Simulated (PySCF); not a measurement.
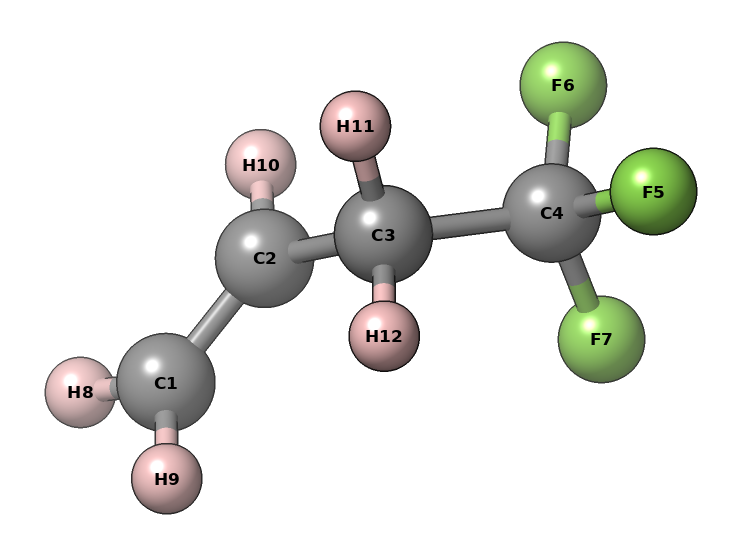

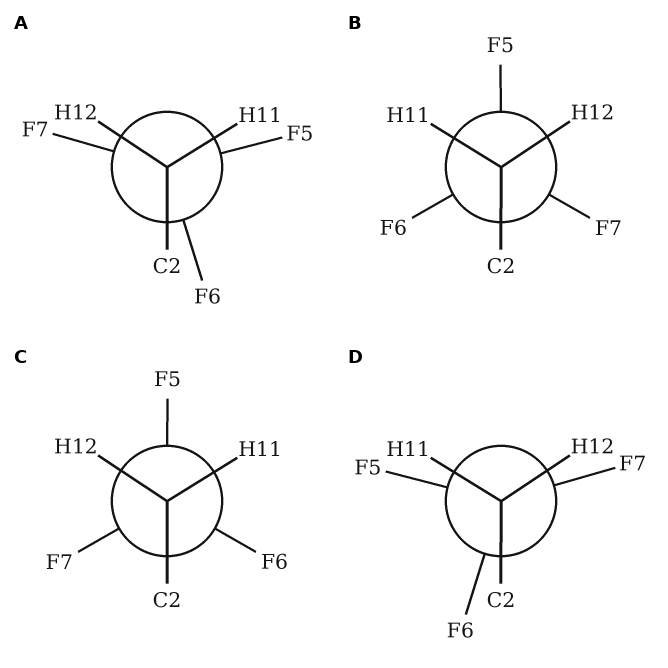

Atoms fade into the background with distance from the viewer. Bonds that would overlap in a projection are set slightly apart. Computed geometry: PBE0-D3(BJ)/def2-SVP optimisation. No frequency run is at hand to confirm it as a minimum.

Q: Which Newman projection shows the view along C3–C4, with C3 in front?

A: B. The torsion angle C2–C3–C4–F5 is 180°, antiperiplanar (anti).

Timing: the PBE0-D3(BJ)/def2-SVP geometry optimisation behind this (12 atoms in its input) took 51 s (wall time) on one thread of Arm Neoverse V1, with a peak memory of 0.51 GiB. The host was shared, so the time is rough.
